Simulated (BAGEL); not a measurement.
**triplet AlPH6 at 5 levels**

Aim: a comparison of 5 runs (UHF/STO-3G, UHF/3-21G, ROHF/6-31G*, UHF/6-31G*, ROHF/aug-cc-pVDZ) of triplet AlPH6. 

The calculation is run with BAGEL 1.2.2.

1 further run of the same task is left out (it didn't finish).

## (1) Starting point

AlPH6 has 8 atoms, charge 0, and is taken as a triplet. As SMILES of the parent species, `[H][Al]([H])([H])<-[PH3]`. The shape comes from GFN2-xTB, which is rough for such elements, and wasn't checked as a minimum. That shape belongs to the parent species and isn't relaxed for this state.

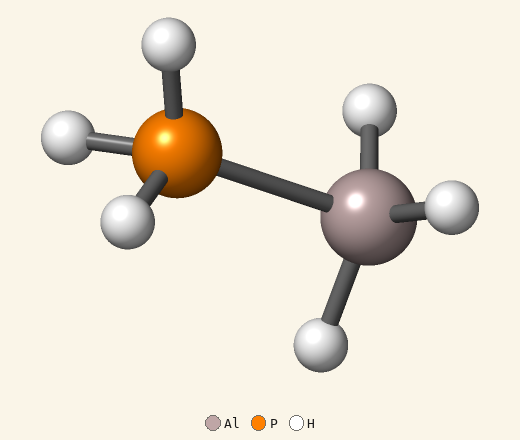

The structure, seen from a chosen angle (aluminium light grey, phosphorus orange, hydrogen white).

## (2) The energy at UHF/STO-3G (density fitting with qzvpp-jkfit) (run 1)

Contents of input.json:

```json
{ "bagel" : [

{
  "title" : "molecule",
  "basis" : "sto-3g",
  "df_basis" : "qzvpp-jkfit",
  "angstrom" : true,
  "geometry" : [
    { "atom" : "Al", "xyz" : [   -0.004720,    0.010610,   -1.471770 ] },
    { "atom" : "P", "xyz" : [   -0.004240,   -0.001220,    1.038800 ] },
    { "atom" : "H", "xyz" : [    0.670990,    0.952590,    1.777140 ] },
    { "atom" : "H", "xyz" : [    0.509580,   -1.071000,    1.747700 ] },
    { "atom" : "H", "xyz" : [   -1.162200,    0.080150,    1.789520 ] },
    { "atom" : "H", "xyz" : [    1.557000,   -0.010290,   -1.624410 ] },
    { "atom" : "H", "xyz" : [   -0.766580,    1.371240,   -1.623740 ] },
    { "atom" : "H", "xyz" : [   -0.799830,   -1.332080,   -1.633240 ] }
  ]
},
{
  "title" : "uhf",
  "nopen" : 2
},
{
  "title" : "print",
  "file" : "orbitals.molden",
  "orbitals" : true
}

]}
```

The run is started by

```bash
$ BAGEL_NUM_THREADS=1 BAGEL input.json > input.out
```

Log:

```text
* using 1 threads per process

  ===============================================================
  ===============================================================

  *** Geometry ***

  { "atom" : "Al", "xyz" : [     -0.008920,      0.020050,     -2.781242 ] },
  { "atom" : "P", "xyz" : [     -0.008012,     -0.002305,      1.963047 ] },
  { "atom" : "H", "xyz" : [      1.267987,      1.800134,      3.358308 ] },
[... 4 lines of this table left out ...]
  { "atom" : "H", "xyz" : [     -1.511460,     -2.517266,     -3.086376 ] },

  Number of auxiliary basis functions:      364

  Since a DF basis is specified, we compute 2- and 3-index integrals:
    o Being stored without compression. Storage requirement is 0.002 GB

  Number of basis functions:       24
  Number of electrons      :       34

    * METHOD: MOLECULE                             0.07

  *** Open-shell HF ***

  === Nuclear Repulsion ===
    87.7767792756

      * DIIS with orbital gradients will be used.

  === UHF iteration (sto-3g) ===
      0       -578.70021150          0.02787185           0.01
      1       -578.88632352          0.02681593           0.01
      2       -578.96001305          0.00774631           0.01
[... 27 lines of this table left out ...]
     30       -578.97209489          0.00000001           0.01
    * SCF iteration converged.

    * S^2 (UHF) is 2.0160

    * Permanent dipole moment:
           (   -0.163134,    -0.238817,    -0.098228) a.u.

    * METHOD: UHF                                  0.41

    * METHOD: PRINT                                0.00

  ===============================================================
```

Run time: 0.6 s. Hardware: 1 thread of Arm Neoverse V2, shared host.

## (3) A single-point energy at UHF/3-21G (density fitting with qzvpp-jkfit) (run 2)

Contents of hf.json:

```json
{ "bagel": [

{
  "title": "molecule",
  "basis": "3-21g",
  "df_basis": "qzvpp-jkfit",
  "angstrom": true,
  "geometry": [
    { "atom": "Al", "xyz": [      -0.004720,       0.010610,      -1.471770 ] },
    { "atom": "P", "xyz": [      -0.004240,      -0.001220,       1.038800 ] },
    { "atom": "H", "xyz": [       0.670990,       0.952590,       1.777140 ] },
    { "atom": "H", "xyz": [       0.509580,      -1.071000,       1.747700 ] },
    { "atom": "H", "xyz": [      -1.162200,       0.080150,       1.789520 ] },
    { "atom": "H", "xyz": [       1.557000,      -0.010290,      -1.624410 ] },
    { "atom": "H", "xyz": [      -0.766580,       1.371240,      -1.623740 ] },
    { "atom": "H", "xyz": [      -0.799830,      -1.332080,      -1.633240 ] }
  ]
},

{ "title": "uhf", "nopen": 2 },

{ "title": "print", "file": "orbitals.molden", "orbitals": true }

]}
```

The run is started by

```bash
$ BAGEL_NUM_THREADS=1 BAGEL hf.json > hf.out
```

Log:

```text
* using 1 threads per process

  ===============================================================
  ===============================================================

  *** Geometry ***

  { "atom" : "Al", "xyz" : [     -0.008920,      0.020050,     -2.781242 ] },
  { "atom" : "P", "xyz" : [     -0.008012,     -0.002305,      1.963047 ] },
  { "atom" : "H", "xyz" : [      1.267987,      1.800134,      3.358308 ] },
[... 4 lines of this table left out ...]
  { "atom" : "H", "xyz" : [     -1.511460,     -2.517266,     -3.086376 ] },

  Number of auxiliary basis functions:      364

  Since a DF basis is specified, we compute 2- and 3-index integrals:
    o Being stored without compression. Storage requirement is 0.004 GB

  Number of basis functions:       38
  Number of electrons      :       34

    * METHOD: MOLECULE                             0.07

  *** Open-shell HF ***

  === Nuclear Repulsion ===
    87.7767792756

      * DIIS with orbital gradients will be used.

  === UHF iteration (3-21g) ===
      0       -582.68852429          0.02423063           0.02
      1       -582.73741036          0.00544628           0.02
      2       -582.74382811          0.00208046           0.02
[... 33 lines of this table left out ...]
     36       -582.74670072          0.00000001           0.02
    * SCF iteration converged.

    * S^2 (UHF) is 2.0622

    * Permanent dipole moment:
           (   -0.293305,     0.522749,    -2.622443) a.u.

    * METHOD: UHF                                  0.80

    * METHOD: PRINT                                0.00

  ===============================================================
```

Wall time 1 s (1 thread of Arm Neoverse V2, shared host).

Run 3 isn't shown in full; the table further down has it.

## (4) The energy at UHF/6-31G(d) (density fitting with qzvpp-jkfit, spherical functions) (run 4)

Contents of calc.json:

```json
{ "bagel" : [

{
  "title" : "molecule",
  "basis" : "6-31gs.json",
  "df_basis" : "qzvpp-jkfit",
  "angstrom" : true,
  "geometry" : [
    { "atom" : "Al", "xyz" : [   -0.004720,    0.010610,   -1.471770 ] },
    { "atom" : "P", "xyz" : [   -0.004240,   -0.001220,    1.038800 ] },
    { "atom" : "H", "xyz" : [    0.670990,    0.952590,    1.777140 ] },
    { "atom" : "H", "xyz" : [    0.509580,   -1.071000,    1.747700 ] },
    { "atom" : "H", "xyz" : [   -1.162200,    0.080150,    1.789520 ] },
    { "atom" : "H", "xyz" : [    1.557000,   -0.010290,   -1.624410 ] },
    { "atom" : "H", "xyz" : [   -0.766580,    1.371240,   -1.623740 ] },
    { "atom" : "H", "xyz" : [   -0.799830,   -1.332080,   -1.633240 ] }
  ]
},
{ "title" : "uhf", "nopen" : 2 },
{ "title" : "print", "file" : "orbitals.molden", "orbitals" : true }

]}
```

The basis set 6-31G* is read from a file made from the Basis Set Exchange's data (not shown).

The run is started by

```bash
$ BAGEL_NUM_THREADS=1 BAGEL calc.json > calc.out
```

Log:

```text
* using 1 threads per process

  ===============================================================
  ===============================================================

  *** Geometry ***

  { "atom" : "Al", "xyz" : [     -0.008920,      0.020050,     -2.781242 ] },
  { "atom" : "P", "xyz" : [     -0.008012,     -0.002305,      1.963047 ] },
  { "atom" : "H", "xyz" : [      1.267987,      1.800134,      3.358308 ] },
[... 4 lines of this table left out ...]
  { "atom" : "H", "xyz" : [     -1.511460,     -2.517266,     -3.086376 ] },

  Number of auxiliary basis functions:      364

  Since a DF basis is specified, we compute 2- and 3-index integrals:
    o Being stored without compression. Storage requirement is 0.007 GB

  Number of basis functions:       48
  Number of electrons      :       34

    * METHOD: MOLECULE                             0.09

  *** Open-shell HF ***

  === Nuclear Repulsion ===
    87.7767792756

      * DIIS with orbital gradients will be used.

  === UHF iteration (6-31gs.json) ===
      0       -585.74879954          0.02345109           0.03
      1       -585.80839286          0.00674170           0.02
      2       -585.81718447          0.00259239           0.03
[... 24 lines of this table left out ...]
     27       -585.82095232          0.00000001           0.02
    * SCF iteration converged.

    * S^2 (UHF) is 2.0592

    * Permanent dipole moment:
           (   -0.302031,     0.544846,    -2.781918) a.u.

    * METHOD: UHF                                  0.75

    * METHOD: PRINT                                0.00

  ===============================================================
```

Run time: 0.96 s. Hardware: 1 thread of Arm Neoverse V2, shared host.

## (5) The energy at ROHF/aug-cc-pVDZ (density fitting with qzvpp-jkfit) (run 5)

Contents of hf.json:

```json
{ "bagel" : [

{
  "title" : "molecule",
  "basis" : "aug-cc-pvdz.json",
  "df_basis" : "qzvpp-jkfit",
  "angstrom" : true,
  "geometry" : [
    { "atom" : "Al", "xyz" : [      -0.004720,       0.010610,      -1.471770 ] },
    { "atom" : "P", "xyz" : [      -0.004240,      -0.001220,       1.038800 ] },
    { "atom" : "H", "xyz" : [       0.670990,       0.952590,       1.777140 ] },
    { "atom" : "H", "xyz" : [       0.509580,      -1.071000,       1.747700 ] },
    { "atom" : "H", "xyz" : [      -1.162200,       0.080150,       1.789520 ] },
    { "atom" : "H", "xyz" : [       1.557000,      -0.010290,      -1.624410 ] },
    { "atom" : "H", "xyz" : [      -0.766580,       1.371240,      -1.623740 ] },
    { "atom" : "H", "xyz" : [      -0.799830,      -1.332080,      -1.633240 ] }
  ]
},

{
  "title" : "rohf",
  "charge" : 0,
  "nopen" : 2
},

{
  "title" : "print",
  "file" : "orbitals.molden",
  "orbitals" : true
}

]}
```

The basis set aug-cc-pVDZ is read from a file made from the Basis Set Exchange's data (not shown).

The run is started by

```bash
$ BAGEL_NUM_THREADS=1 BAGEL hf.json > hf.out
```

Log:

```text
* using 1 threads per process

  ===============================================================
  ===============================================================

  *** Geometry ***

  { "atom" : "Al", "xyz" : [     -0.008920,      0.020050,     -2.781242 ] },
  { "atom" : "P", "xyz" : [     -0.008012,     -0.002305,      1.963047 ] },
  { "atom" : "H", "xyz" : [      1.267987,      1.800134,      3.358308 ] },
[... 4 lines of this table left out ...]
  { "atom" : "H", "xyz" : [     -1.511460,     -2.517266,     -3.086376 ] },

  Number of auxiliary basis functions:      364

  Since a DF basis is specified, we compute 2- and 3-index integrals:
    o Being stored without compression. Storage requirement is 0.034 GB

  Number of basis functions:      108
  Number of electrons      :       34

    * METHOD: MOLECULE                             0.13

  *** Open-shell HF ***

  === Nuclear Repulsion ===
    87.7767792756

      * DIIS with orbital gradients will be used.

  === ROHF iteration (aug-cc-pvdz.json) ===
      0       -585.71067248          0.02450018           0.07
      1       -585.81620485          0.00835553           0.07
      2       -585.82961341          0.00263808           0.08
[... 40 lines of this table left out ...]
     43       -585.83721617          0.00000001           0.08
    * SCF iteration converged.

    * S^2 (ROHF) is 2.0000

    * Permanent dipole moment:
           (    0.019367,    -0.022302,     1.434374) a.u.

    * METHOD: ROHF                                 3.41

    * METHOD: PRINT                                0.02

  ===============================================================
```

It took 3.9 s on 1 thread of Arm Neoverse V2, shared host; peak memory 0.11 GiB.

## (6) All runs side by side

```
run                                                                level  energy (Eh)  dipole moment (D)   ⟨S²⟩  wall time
  1                        UHF/STO-3G (density fitting with qzvpp-jkfit)  -578.972095               0.78  2.016      0.6 s
  2                         UHF/3-21G (density fitting with qzvpp-jkfit)  -582.746701               6.84  2.062        1 s
  3  ROHF/6-31G* (density fitting with qzvpp-jkfit, spherical functions)  -585.809842               7.28  2.000      1.2 s
  4   UHF/6-31G* (density fitting with qzvpp-jkfit, spherical functions)  -585.820952               7.25  2.059     0.96 s
  5                  ROHF/aug-cc-pVDZ (density fitting with qzvpp-jkfit)  -585.837216               3.65  2.000      3.9 s
```

## (7) Results

| quantity | value |
| --- | --- |
| run 5: total energy | -585.83722 Eh |
| run 5: dipole moment | 3.65 D |
| run 5: ⟨S²⟩ | 2.000 |

**Reading.** The dipole moment (its size) runs from 0.78 D (UHF/STO-3G) to 7.28 D (ROHF/6-31G*). The two ends differ in method and basis. So wide a spread suggests that the runs ended on unlike SCF solutions, not only an effect of the method. In run 1 the basis is minimal, so the values are rough. All runs together took 7.7 s, the longest 3.9 s.
